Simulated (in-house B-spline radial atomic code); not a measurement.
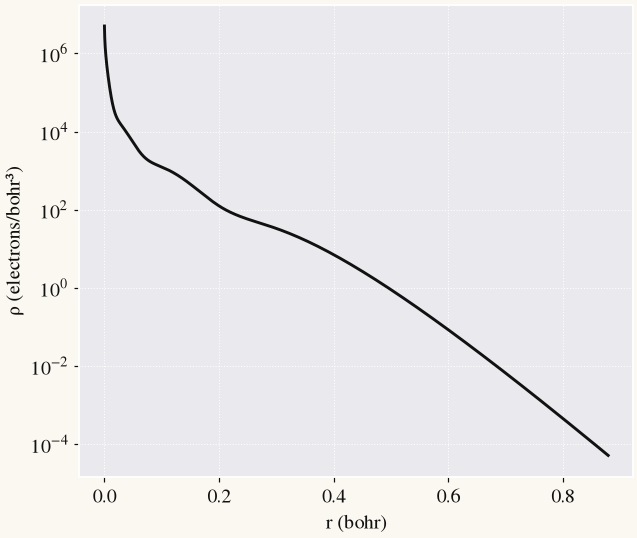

The Pu⁵⁹⁺ ion in the configuration [Ar] 3d10 4s2 4p5 (open shells shared over both j by 2j + 1). All numbers are computed, not measured: Dirac-Hartree-Fock, average of configuration, Fermi nucleus, basis-set limit (an in-house B-spline radial code).

The plot shows the electron density ρ(r) on a logarithmic scale.

### Read the plot.

The density falls from 5.0×10⁶ electrons/bohr³ at the inner end (r = 0.00021 bohr) to 0.001 at r = 0.771 bohr, a common measure of the size of an atom or ion. The steps in the slope mark the shells; the radial density has its minima at 0.018 and 0.074 bohr.

A run of the calculation behind this needed 0.67 s of wall time on one thread (processor not recorded).
